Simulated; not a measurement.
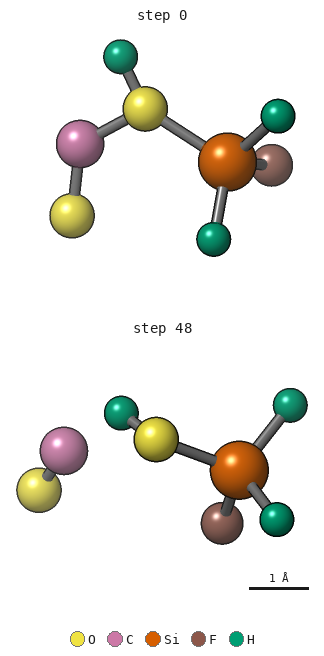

The structure of CH3FO2Si before (top) and after (bottom) a relaxation, at one scale.

Style: ball-and-stick. Shown at a tilt.

The run was meant to prepare an end point of a later path (hydrogen shift) calculation, from a guessed geometry; whether the relaxed structure still is that end point isn't judged here.

Level of theory: RKS PBE0-D4/def2-SVP.

The input:
```yaml
crystal:
  periodic: [false, false, false]
  atoms:
    - { symbol: O, position_ang: [-0.0291, 0.3208, 1.9816] }
    - { symbol: C, position_ang: [-0.6089, 0.9287, 1.0252] }
    - { symbol: O, position_ang: [-0.5086, 0.6483, -0.2976] }
    - { symbol: Si, position_ang: [0.4909, -0.6218, -0.831] }
    - { symbol: F, position_ang: [-0.4534, -1.9754, -0.6969] }
    - { symbol: H, position_ang: [-1.12616, 1.37444, -0.56488] }
    - { symbol: H, position_ang: [1.7308, -0.759, -0.0986] }
    - { symbol: H, position_ang: [0.7498, -0.4108, -2.2743] }
basis:
  gaussian: { orbitals: def2-SVP }
hamiltonian:
  xc: pbe0
  dispersion: d4
relax:
  f_tol: 0.02
  max_steps: 50
```

Launched with:
```bash
dft run input.yaml --threads 2 --pin off --max-ram 3072MiB --backend cpu --events-out ev --progress --plain --runs-dir out
```

> What changed between the two?

The relaxation stopped without meeting its thresholds, so the last structure isn't shown to be converged. After 39 accepted moves (48 points after the start) the energy has fallen by 4.231 eV. Largest force component: 11 eV/Å at the start, 0.33 eV/Å at the end. The line search rejected the trial steps at points 6, 14, 22, 24, 29, 34, 37, 41 and more of the run, counted from 0. O1 moves most after the best rigid fit: 1.70 Å. Largest moves by element: O 1.70 Å, H 1.48 Å, F 1.25 Å, C 1.01 Å, Si 0.40 Å. Near-neighbour distances that change, for instance: C2–O3 1.356 → 3.123 Å, C2–Si4 2.657 → 3.656 Å, O1–C2 1.273 → 1.129 Å, O3–Si4 1.702 → 1.645 Å. Bonds break: C2–O3 (1.36 → 3.12 Å). Among the angles between lasting bonds that change: Si4–O3–H6 146.0° → 116.3°, O3–Si4–H7 114.5° → 107.0°, O3–Si4–H8 107.6° → 112.9°. Among other motions, groups turn about O3–Si4 by about 45°. Cost: 93 s on 2 threads of Arm Neoverse V1, with other jobs on the host, peak memory 0.17 GiB.
